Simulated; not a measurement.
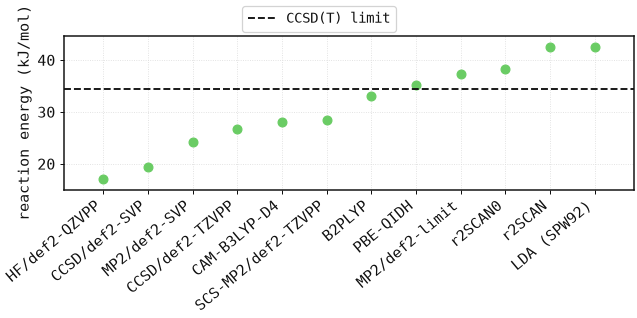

Electronic reaction energy of CH₅OPS (OCSP) + SiNH₅ (N[SiH3]) → SiPNH₆ ([SiH3]NP) + CH₄OS (OCS) (SMILES in brackets) at several levels (functionals in def2-TZVPP unless a basis is named), isolated molecules at PBE0-D4 triple-zeta geometries, minima by their frequencies, no zero-point or thermal terms. The line is frozen-core CCSD(T) at the basis limit (MP2 extrapolated from triple and quadruple zeta, plus CCSD(T) less MP2 in a smaller set). B2PLYP and PBE-QIDH hold a correlation term that converges slowly with the basis, so part of the distance to the limit is basis error. No dispersion term is added to B2PLYP, PBE-QIDH, r2SCAN0 and r2SCAN. The distance of CCSD/def2-SVP, MP2/def2-SVP, CCSD/def2-TZVPP and SCS-MP2/def2-TZVPP to the limit includes basis error.

**What do zero-point energy and temperature add?**

Zero-point change −5.6 kJ/mol; at 298.15 K and 1 bar the CCSD(T) limit plus thermal terms gives an enthalpy of reaction of 29.2 and a free energy of 26.7 kJ/mol (harmonic PBE0-D4 modes, ideal gas).

**What range do the values span, the line included?**

From 17.0 kJ/mol (HF/def2-QZVPP) to 42.6 kJ/mol (LDA (SPW92)).

Known limits of this run: one conformer of each flexible molecule.
